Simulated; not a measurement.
## Thickness series of a NbN/SiC/Mo junction: the open system: T(E)

PBE DFT, plane waves, PAW files; ballistic transmission by layer matching between semi-infinite leads.

The relaxed core is set between ideal electrode layers (this cell holds 9 atomic planes between the electrodes; where that differs from the relaxed slab, whole periods were copied in or cut out without a new relaxation), which the solver continues as semi-infinite leads. A wide energy window on a coarse mesh (12×12) shows where the Fermi level lies against the barrier's bands; the projected density of states shows how far the metals' states reach in.

Input file input.yaml:

```yaml
crystal:
  lattice:
    - [3.111, 0.0, 0.0]
    - [0.0, 3.111, 0.0]
    - [0.0, 0.0, 66.9540478883]
  atoms:
    - { symbol: "N", position: [0.5, 0.5, 0.1045493173] }
    - { symbol: Nb, position: [0.0, 0.0, 0.1045493173] }
    - { symbol: "N", position: [0.0, 0.0, 0.1376557482] }
    - { symbol: Nb, position: [0.5, 0.5, 0.1376557482] }
    - { symbol: "N", position: [0.5, 0.5, 0.170762179] }
    - { symbol: Nb, position: [0.0, 0.0, 0.170762179] }
    - { symbol: "N", position: [0.0, 0.0, 0.2038686099] }
    - { symbol: Nb, position: [0.5, 0.5, 0.2038686099] }
    - { symbol: "N", position: [0.5, 0.5, 0.2369750408] }
    - { symbol: Nb, position: [0.0, 0.0, 0.2369750408] }
    - { symbol: "N", position: [0.0, 0.0, 0.2700814716] }
    - { symbol: Nb, position: [0.5, 0.5, 0.2700814716] }
    - { symbol: "N", position: [0.5, 0.5, 0.3031879025] }
    - { symbol: Nb, position: [0.0, 0.0, 0.3031879025] }
    - { symbol: "N", position: [0.0, 0.0, 0.3362943333] }
    - { symbol: Nb, position: [0.5, 0.5, 0.3362943333] }
    - { symbol: "N", position: [0.5, 0.5, 0.3694007642] }
    - { symbol: Nb, position: [0.0, 0.0, 0.3694007642] }
    - { symbol: "N", position: [0.0, 0.0, 0.402507195] }
    - { symbol: Nb, position: [0.5, 0.5, 0.402507195] }
    - { symbol: "N", position: [0.5, 0.5, 0.4356136259] }
    - { symbol: Nb, position: [0.0, 0.0, 0.4356136259] }
    - { symbol: "N", position: [0.0, 0.0, 0.4678511932] }
    - { symbol: Nb, position: [0.5, 0.5, 0.4705337065] }
    - { symbol: Si, position: [0.5, 0.0, 0.5043326737] }
    - { symbol: C, position: [0.0, 0.0, 0.5206654066] }
    - { symbol: Si, position: [0.0, 0.5, 0.5368742417] }
    - { symbol: C, position: [0.5, 0.5, 0.5532033519] }
    - { symbol: Si, position: [0.5, 0.0, 0.5694781655] }
    - { symbol: C, position: [0.0, 0.0, 0.5858038899] }
    - { symbol: Si, position: [0.0, 0.5, 0.6020122962] }
    - { symbol: C, position: [0.5, 0.5, 0.6183518689] }
    - { symbol: Si, position: [0.5, 0.0, 0.6359312514] }
    - { symbol: Mo, position: [0.0, 0.5, 0.6580654328] }
    - { symbol: Mo, position: [0.5, 0.0, 0.6806736782] }
    - { symbol: Mo, position: [0.0, 0.5, 0.7045377898] }
    - { symbol: Mo, position: [0.5, 0.0, 0.7284019014] }
    - { symbol: Mo, position: [0.0, 0.5, 0.752266013] }
    - { symbol: Mo, position: [0.5, 0.0, 0.7761301246] }
    - { symbol: Mo, position: [0.0, 0.5, 0.7999942362] }
    - { symbol: Mo, position: [0.5, 0.0, 0.8238583478] }
    - { symbol: Mo, position: [0.0, 0.5, 0.8477224594] }
    - { symbol: Mo, position: [0.5, 0.0, 0.871586571] }
    - { symbol: Mo, position: [0.0, 0.5, 0.8954506827] }
kpoints:
  mp_grid: { grid: [10, 10, 1] }
scf:
  occupations: { method: fermi_dirac, width: 0.1 }
  max_iter: 150
hamiltonian:
  xc: pbe
output:
  transmission:
    kmesh: [12, 12]
    e_range: [-2, 3]
    de: 0.1
    leads: [[10, 12], [38, 39]]
  dos: { projected: true, e_range: [-6, 5], de: 0.05 }
  write_potential: true
  write_density: true
  volumetric_format: npy
  elf: true
```

Run with:

```bash
dft run input.yaml --threads 4 --pin off --max-ram 12288MiB --backend cpu --events-out ev --progress --plain --runs-dir out
```

Before running it: what should come out for the transmission, zone mean against energy?

Where no state propagates through the middle region, electrons only tunnel, and the transmission drops by orders of magnitude.

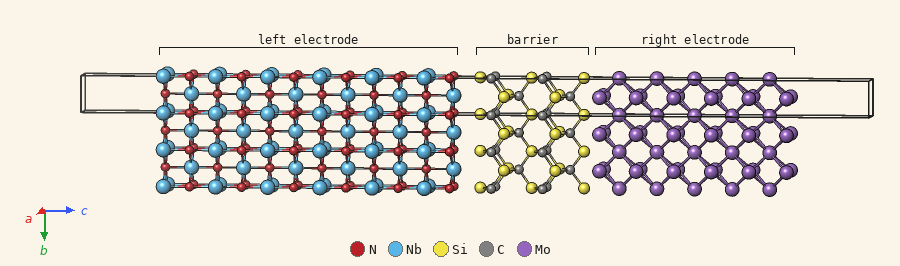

The cell of this step (nitrogen red, niobium blue, silicon yellow, carbon grey, molybdenum purple). 1×3×1 cells are drawn. Some periodic images of atoms are drawn too.

Numbers from this step:

```
level to which the leads are filled                 : 0 eV from the Fermi level
transmission at the Fermi level (a spin, zone mean) : 0.002493
channels of the lower lead                          : 1.931
channels of the upper lead                          : 1.458
potential step in the lower lead                    : 5.5 meV
potential step in the upper lead                    : 24.7 meV
```

One spin. Transmission, zone mean against energy, zero at the Fermi level:

| energy (eV) | transmission, zone mean |
| --- | --- |
| -2.00 | 0.0551 |
| -1.90 | 0.0756 |
| -1.70 | 0.0865 |
| -1.60 | 0.0509 |
| -1.20 | 0.00784 |
| -0.80 | 0.00291 |
| -0.50 | 0.00246 |
| -0.10 | 0.00256 |
| 0.00 | 0.00249 |
| 0.30 | 0.00457 |
| 0.70 | 0.00737 |
| 1.10 | 0.00637 |
| 1.50 | 0.0170 |
| 1.80 | 0.0567 |
| 2.20 | 0.0209 |
| 2.60 | 0.0960 |
| 3.00 | 0.196 |

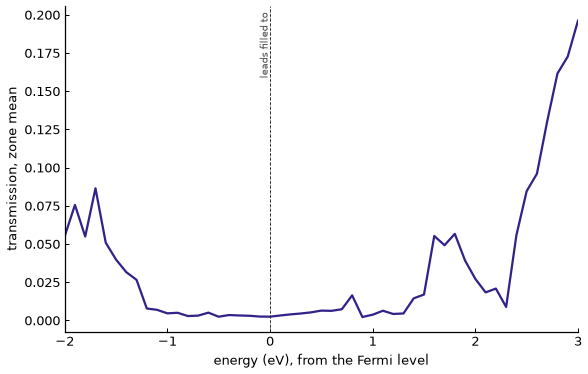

Transmission, zone mean against energy.

One spin. Open channels, zone mean against energy, zero at the Fermi level:

| energy (eV) | lower lead | upper lead |
| --- | --- | --- |
| -2.00 | 0.986 | 2.19 |
| -1.70 | 1.06 | 3.02 |
| -1.40 | 1.31 | 2.26 |
| -1.10 | 1.36 | 1.93 |
| -0.80 | 1.56 | 1.65 |
| -0.50 | 1.53 | 1.46 |
| -0.20 | 1.75 | 1.71 |
| 0.00 | 1.93 | 1.46 |
| 0.10 | 1.96 | 1.49 |
| 0.40 | 2.21 | 2.15 |
| 0.60 | 2.12 | 2.51 |
| 0.90 | 2.68 | 2.38 |
| 1.20 | 2.60 | 2.51 |
| 1.50 | 2.85 | 2.40 |
| 1.80 | 2.52 | 2.01 |
| 2.10 | 1.80 | 2.43 |
| 2.40 | 1.63 | 2.69 |
| 2.70 | 1.41 | 2.22 |
| 3.00 | 1.49 | 2.31 |

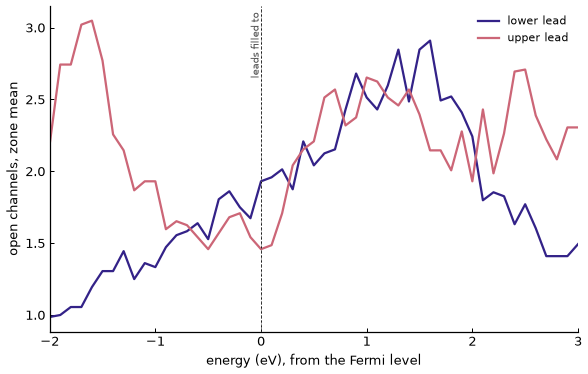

Open channels, zone mean, plotted against energy.

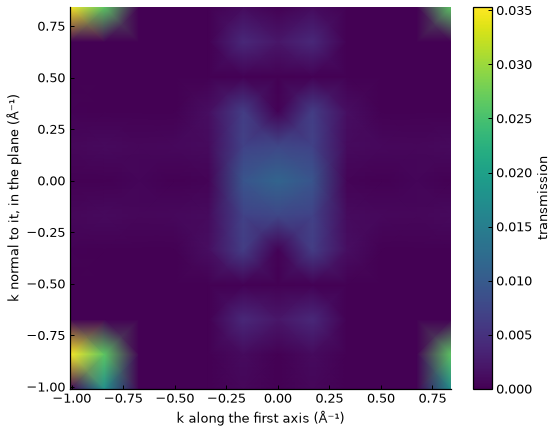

Transmission over k1 and k2. At 0.0000 eV from the Fermi level.

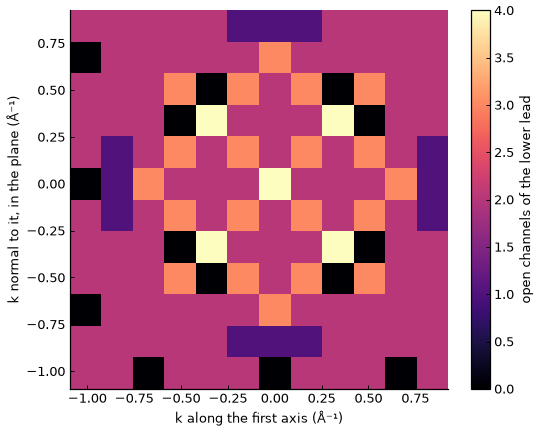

Open channels of the lower lead over k1 and k2.

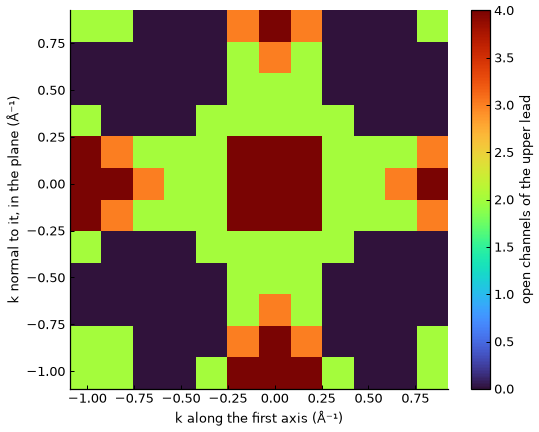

Open channels of the upper lead over k1 and k2.

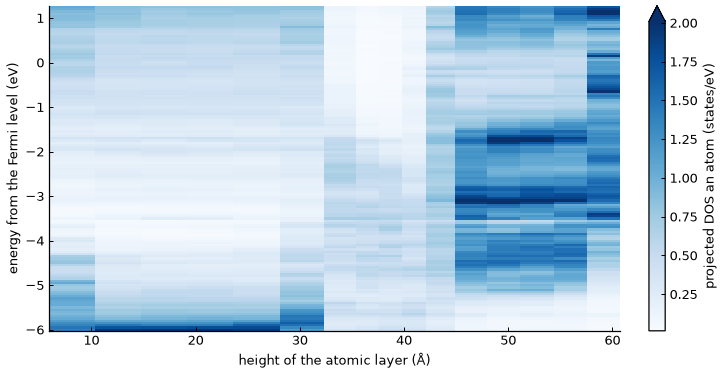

Projected DOS an atom over height of the atomic layer and energy from the Fermi level. Layers: NbN NbN NbN NbN NbN NbN NbN NbN NbN NbN NbN NbN Si C Si C Si C Si C Si Mo Mo Mo Mo Mo Mo Mo Mo Mo Mo Mo; projections on atoms miss part of the total, and the computed bands can run out at the top of the range; a column is the mean of 2 neighbouring layers, the last of those left over.

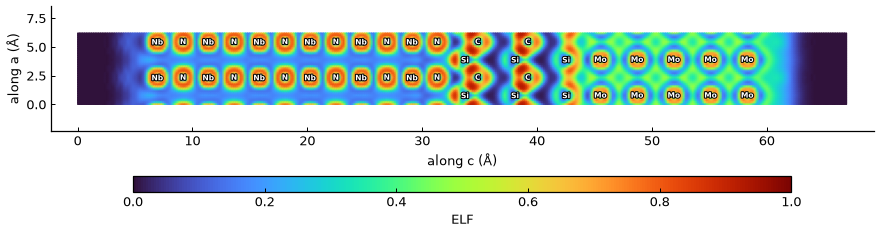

ELF in the ca plane at fractional y = 0.000, with atoms of Nb and N and Si and C and Mo within 0.2 Å of it. It is the smooth field of the valence electrons, not physical close to the nuclei. The map starts off the cell's origin, so that atoms lie inside it.

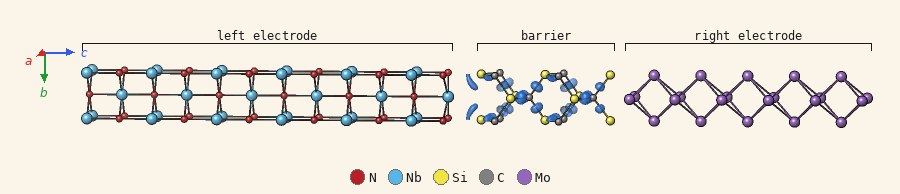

Surface of ELF = 0.85.

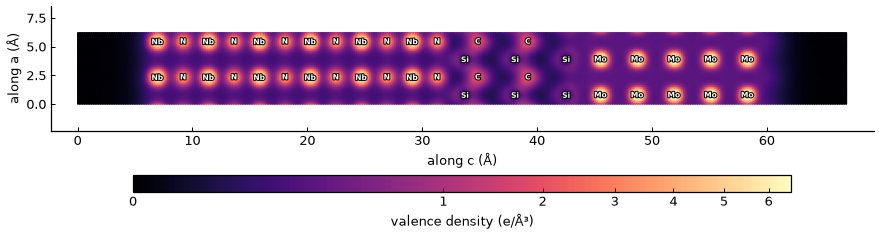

Valence density in the ca plane at fractional y = 0.000, with atoms of Nb and N and Si and C and Mo within 0.2 Å of it. The colour scale is stretched toward low values.

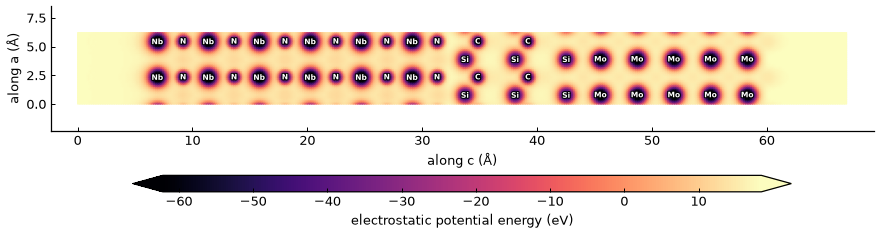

Electrostatic potential energy in the ca plane at fractional y = 0.000, with atoms of Nb and N and Si and C and Mo within 0.2 Å of it. With pseudopotentials it is smooth inside the atoms' cores, unlike the true potential.

Measured cost of this study's runs, whether or not they are used above (PBE, cutoff 420 eV), all on 4 threads of Arm Neoverse V1, shared host:

| run | formula | atoms | k-mesh | wall time |
| --- | --- | --- | --- | --- |
| cell relaxation | NbN | 4 | 12×12×7 | 6.9 s |
| cell relaxation | Mo | 2 | 12×12×10 | 6.6 s |
| relaxation of atoms | Nb4Si5Mo4C4N4 | 21 | 8×8×1 | 2.9 min |
| SCF, transmission and DOS | Nb12Si5Mo11C4N12 | 44 | 10×10×1 | 13 min |
| SCF and transmission | Nb12Si3Mo11C2N12 | 40 | 10×10×1 | 16 min |
| SCF and transmission | Nb12Si4Mo11C3N12 | 42 | 10×10×1 | 18 min |
| SCF and transmission | Nb12Si5Mo11C4N12 | 44 | 10×10×1 | 19 min |

[Logs are printed without paths, hosts, clocks, repeated set-up lines and the standing remarks that a program may print on its own settings, such as how far it seeks lower states.]

[Hosts, paths, dates, database ids (printed as entryN), source tags and the programs' standing remarks are cut or masked in the printed files.]
